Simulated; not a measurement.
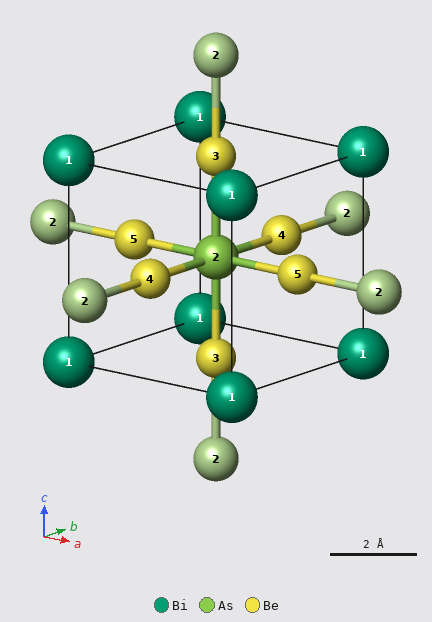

**Figure 1.** The input geometry (ball-and-stick view of the cell of the calculation, seen at an oblique angle; neighbours outside the cell are drawn fainter; atoms are numbered from 1 in the order of the input).

## Run report: Be₃BiAs, single-point calculation

Be₃BiAs (Pm-3m, 5 atoms in the cell), computed with DFT PBE, scalar-relativistic, plane waves, PAW, no spin polarisation.

Figures and captions count atoms from 1; the log counts them from 0 in places.

## Input
```yaml
crystal:
  lattice:
    - [4.9, 0.0, 0.0]
    - [0.0, 4.9, 0.0]
    - [0.0, 0.0, 4.9]
  atoms:
    - { symbol: Bi, position: [0.0, 0.0, 0.0] }
    - { symbol: As, position: [0.5, 0.5, 0.5] }
    - { symbol: Be, position: [0.5, 0.5, 0.0] }
    - { symbol: Be, position: [0.5, 0.0, 0.5] }
    - { symbol: Be, position: [0.0, 0.5, 0.5] }
basis:
  ecutwfc: 420
kpoints:
  mp_grid: { grid: [4, 4, 4] }
hamiltonian:
  xc: pbe
scf:
  occupations: { method: gaussian, width: 0.05 }
output:
  forces: true
  stress: true
  eigenvalues: true
```

Hardware: 1 thread of an Arm (aarch64) CPU, shared host.

Command:
```bash
dft run input.yaml --threads 1 --pin off --max-ram 1228MiB --backend cpu --events-out ev --progress --plain --runs-dir out
```

## What the program printed
```
Engine: dft, aarch64-unknown-linux-gnu
Pseudopotentials: kind: paw
Pseudopotential: Bi, paw, valence charge 15, recommended cutoff 420 eV (normal), Bi.paw
Pseudopotential: As, paw, valence charge 15, recommended cutoff 420 eV (normal), As.paw
Pseudopotential: Be, paw, valence charge 2, recommended cutoff 420 eV (normal), Be.paw
Functional definition: PBE
  parameter kappa = 0.804
  parameter beta = 0.06672455060314922
  exchange = pbe_x(kappa = kappa, mu = beta*pi^2/3)
  correlation = pbe_c(beta = beta)
Crystal: 5 atoms, lattice volume = 117.649 Å³
Basis set: ecut = 420 eV, 2325 PW (Γ), exchange–correlation on 72×72×72 points (8 copies of the dense FFT grid, shifted against one another)
Bands: 23, of which v1, the nominal top of the filled ones, is band 18 counted from 1 (17 counted from 0)
Symmetry: 48 space group operations
Space group: Pm-3m (ITA 221), of the structure as read, at distance tolerance 4.9e-5 Å
k-points: 10 of 64
Non-local potential: Bi, projectors of the file, l = 0: 2, l = 1: 2, l = 2: 2, l = 3: 2
Non-local potential: As, projectors of the file, l = 0: 2, l = 1: 2, l = 2: 3, l = 3: 1
Non-local potential: Be, projectors of the file, l = 0: 2, l = 1: 2, l = 2: 1
PAW form: soft (Blöchl's): semilocal exchange-correlation on the pseudo side does not see the compensation charge
PAW one-centre angular grid: Bi, 590 points (default); XC on 64 Gauss nodes
PAW one-centre angular grid: As, 590 points (default); XC on 64 Gauss nodes
PAW one-centre angular grid: Be, 110 points (default); XC on 64 Gauss nodes
Initial density: superposition of atomic densities (neutral atoms: chi_scale 0, normalization atom), corrected by the library's trained network
Initial wavefunctions: pseudopotential atomic-orbital guess
Functional: x = pbe(κ = 0.804, μ = 0.2195149727645171), c = pbe(β = 0.06672455060314922)
SCF iter   1: F=—  HF=-17526.072143 eV  |F-HF|=—  |Δ(HF+E_count)|=         —  Δρ=4.79e-3  dr2=1.22e-1  ethr=1.77e-3  ⟨swp⟩=6.1  Hψ=1145  notcnv=0
preconditioner: auto → Resta (q_TF=auto, 2.240 Å⁻¹)  ε∞=5.3  [insulator: Δε(μ)=0.098 eV  Ē_g=6.596 eV  σ=0.050 eV  W_gap=0.72  n_scr=26 (ndim 8)  ℏωp=13.7 eV  f_vac=0.000  D(μ)=10.20/eV (n_scr^D=122)  ε∞_Penn≈5.3]
SCF iter   2: F=—  HF=-17526.046238 eV  |F-HF|=—  |Δ(HF+E_count)|=   2.59e-2  Δρ=1.62e-3  dr2=8.34e-3  ethr=3.38e-4  ⟨swp⟩=2.0  Hψ=341  notcnv=0  defer=6
preconditioner: auto → Kerker (q_TF=auto, 2.240 Å⁻¹)  [metal: Δε(μ)=0.033 eV  Ē_g=6.575 eV  σ=0.050 eV  W_gap=0.36  n_scr=26 (ndim 8)  ℏωp=13.7 eV  f_vac=0.000  D(μ)=9.83/eV (n_scr^D=122)]
SCF iter   3: F=—  HF=-17526.044563 eV  |F-HF|=—  |Δ(HF+E_count)|=   1.67e-3  Δρ=6.76e-4  dr2=8.32e-4  ethr=2.32e-5  ⟨swp⟩=2.0  Hψ=251  notcnv=0  defer=6
SCF iter   4: F=—  HF=-17526.044524 eV  |F-HF|=—  |Δ(HF+E_count)|=   3.90e-5  Δρ=2.35e-4  dr2=1.02e-4  ethr=2.31e-6  ⟨swp⟩=2.1  Hψ=275  notcnv=0  defer=6
SCF iter   5: F=—  HF=-17526.044523 eV  |F-HF|=—  |Δ(HF+E_count)|=   1.17e-6  Δρ=8.92e-5  dr2=1.88e-5  ethr=2.84e-7  ⟨swp⟩=2.0  Hψ=384  notcnv=0  defer=6
SCF iter   6: F=—  HF=-17526.044295 eV  |F-HF|=—  |Δ(HF+E_count)|=   2.28e-4  Δρ=3.46e-5  dr2=2.17e-6  ethr=5.22e-8  ⟨swp⟩=2.0  Hψ=389  notcnv=0  defer=6
SCF iter   7: F=-17526.044295 eV  HF=-17526.044295 eV  |F-HF|=5.53e-8  |Δ(HF+E_count)|=   4.06e-7  Δρ=8.36e-6  dr2=7.44e-8  ethr=2.78e-10  ⟨swp⟩=7.2  Hψ=1117  notcnv=0
SCF 1 converged in 7 iterations: F = -17526.044295 eV  dr2 = 7.44e-8
  greatest PAW one-centre occupation: 0.999 electrons in one spin orbital (limit 2), on the As atom at site 1 (counted from 0), in its partial waves of l = 2
```

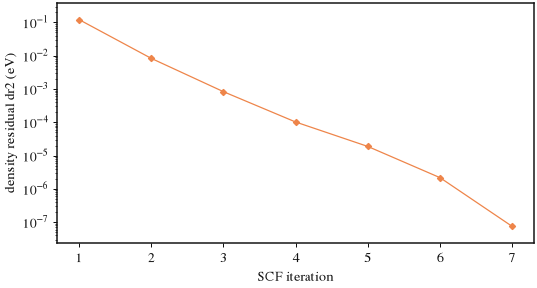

**Figure 2.** Convergence of the self-consistent field: density residual dr2 against the SCF iteration. The residual falls at every step.

```
SCF converged after 7 iterations
Free energy (F): -17526.044295 eV
Harris-Foulkes:  -17526.044295 eV  (|F-HF|=5.53e-8)
Internal energy: -17526.032406 eV  (E = F + TS)
E sigma→0 (E₀):  -17526.038351 eV
Entropy (-TS):   -0.011889 eV (-2.378 meV/atom)
Fermi energy:    5.397328 eV
--- Per-component energies (eV) ---
  E_band       = -452.785810
  E_kinetic    = 442.058835
  E_local      = -4050.571950  (includes V_loc(G=0)·N_el)
  E_nonlocal   = -97.910805
  E_hartree    = 1791.654399
  E_xc         = -278.006018
  E_vxc        = -270.644578  (∫ρ·V_xc dr)
  E_paw        = -12676.955563  (= ΣΔE_a)
  E_vpaw       = -59.028767  (= ΣTr[D̂ρ^β])
  E_aug_tail   = -0.000424  (compensation charges beyond the density's cutoff)
  E_ewald      = -2656.300881
  E_smearing   = -0.011889  (= −TS)
  E_closure    = -0.000000  (closes the sum)
  Σ components = -17526.044295   (vs F -17526.044295, Δ=0.00e0)
--- Forces (eV/Å), atoms counted from 1 ---
  atom   1  Bi    -0.00000000     0.00000000    -0.00000000
  atom   2  As     0.00000000    -0.00000000     0.00000000
  atom   3  Be     0.00000000     0.00000000    -0.00000000
  atom   4  Be    -0.00000000    -0.00000000     0.00000000
  atom   5  Be     0.00000000     0.00000000     0.00000000
  max |Σ_I F_I| component: 3.55e-30 eV/Å
--- Stress (GPa, compression-positive) ---
      -10.778476      -0.000000       0.000000
        0.000000     -10.778476       0.000000
        0.000000       0.000000     -10.778476
  P = ⅓ Tr σ = -10.7785 GPa (-107.785 kbar)
--- Band table (eV; the first three rows and the last of 10) ---
  k-point 0: bands = ["-30.1537", "-30.1537", "-30.1404", "-30.1404", "-30.1404", "-16.5731", "-16.5731", "-16.5731", "-16.5721", "-16.5721", "-6.1524", "-4.1007", "1.5987", "1.5987", "1.5987", "4.7667", "4.7667", "5.3981", "5.7350", "5.7350", "5.7350", "8.7480", "8.7480"]
  k-point 1: bands = ["-30.1538", "-30.1537", "-30.1404", "-30.1404", "-30.1404", "-16.5735", "-16.5735", "-16.5730", "-16.5721", "-16.5704", "-6.0101", "-4.2600", "1.2447", "1.7928", "1.7928", "3.6110", "4.9587", "5.3706", "5.3706", "6.2780", "7.6923", "7.9200", "8.3757"]
  k-point 2: bands = ["-30.1538", "-30.1537", "-30.1404", "-30.1404", "-30.1404", "-16.5740", "-16.5740", "-16.5730", "-16.5720", "-16.5687", "-5.8294", "-4.4659", "1.1096", "2.0362", "2.0362", "2.7703", "4.8907", "4.8907", "5.2253", "7.2191", "8.5915", "8.6686", "8.6686"]
  k-point 9: bands = ["-30.1539", "-30.1539", "-30.1404", "-30.1404", "-30.1404", "-16.5750", "-16.5750", "-16.5750", "-16.5669", "-16.5669", "-5.6546", "-4.0639", "1.0353", "1.0353", "1.0353", "2.8604", "2.8604", "2.8604", "8.9720", "8.9720", "10.0610", "10.0610", "10.0610"]
```

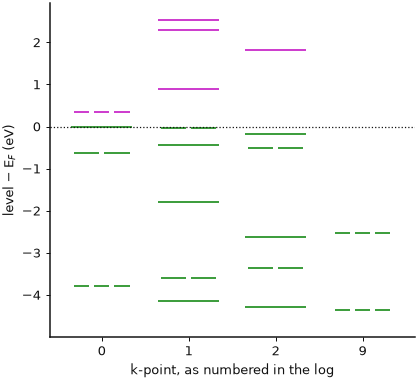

**Figure 3.** Kohn–Sham levels near the Fermi level (dotted) at the few k-points that the log prints; levels within 0.02 eV of each other stand side by side. The system is metallic on the full mesh.

## Results in brief

| quantity | value |
| --- | --- |
| outcome | converged |
| space group (tolerance 0.01 Å) | Pm-3m (221) |
| electrons treated | 36 |
| free energy | −17526.0443 eV |
| Fermi energy | 5.397 eV |
| gap on the k-point mesh | none (metallic) |
| pressure | −10.78 GPa |
| largest force (length of the vector) | under 0.001 eV/Å |
| wall time | 4.3 s |
| peak memory | 0.35 GiB |

## Remarks

Spin–orbit coupling is left out, which matters for Bi. The cell is under a tension of 10.8 GPa at this level, so it is not at its equilibrium volume.
